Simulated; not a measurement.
**How methods differ on AlHCl2 (SMILES [H][Al]([Cl])[Cl])**

AlHCl2: 4 atoms, total charge 0, spin state singlet. SMILES: `[H][Al]([Cl])[Cl]`. The shape comes from GFN2-xTB, which is rough for such elements, and wasn't checked as a minimum.

```csv
atom,x (Å),y (Å),z (Å)
Al,-0.0478,-0.0807,-0.0004
Cl,1.9719,-0.1826,0.0143
Cl,-1.0957,1.6499,-0.0158
H,-0.8284,-1.3866,0.0020
```

Quantity: the electronic atomisation energy, in eV. The values are calculated. Electronic energies at fixed atoms, without zero-point motion or spin-orbit coupling.

```tsv
level	kind	program	value (eV)	less FCI/STO-3G	CPU time (all runs)
HF/STO-3G	Hartree–Fock	unnamed code	14.26	-0.48	0.27 s
BLYP/STO-3G	GGA	unnamed code	16.38	+1.64	2.4 s
PBE/STO-3G	GGA	unnamed code	16.83	+2.09	2.5 s
r2SCAN0/STO-3G	hybrid meta-GGA	unnamed code	16.72	+1.98	6.2 s
CAM-B3LYP/STO-3G	range-separated hybrid	unnamed code	16.45	+1.71	2.8 s
wB97M-V/STO-3G	range-separated hybrid	unnamed code	16.83	+2.09	32 s
BCCD(T)/STO-3G	coupled cluster or CI	unnamed code	14.73	-0.01	0.55 s
CCSDT/STO-3G	coupled cluster or CI	unnamed code	14.74	0.00	0.99 s
FCI/STO-3G	exact in the basis	unnamed code	14.74	0.00	1.9 s
```

FCI/STO-3G is exact within its basis and frozen core, so for wave-function methods in that basis the difference is their error; functionals converge differently with the basis, so for them it is only a difference. The values span 14.26 to 16.83 eV. All rows use very small basis sets, so even the best lies far from the true value. Times are those of the runs behind each value, whatever else they computed, on shared processors: orders of magnitude only.

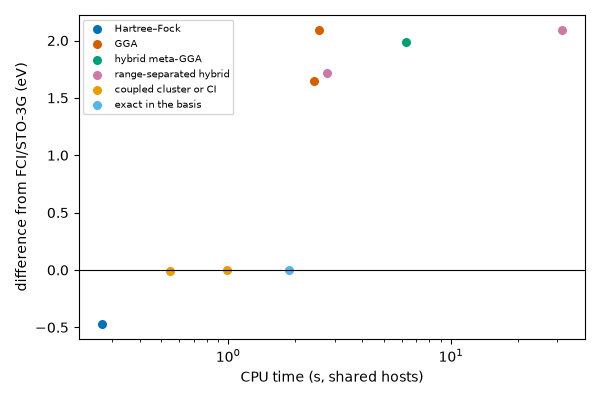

Difference from FCI/STO-3G against processor time, one point a level.

Hardware for the timed runs behind this: one thread of Arm Neoverse V1. The hosts were shared, and the program was a development build.
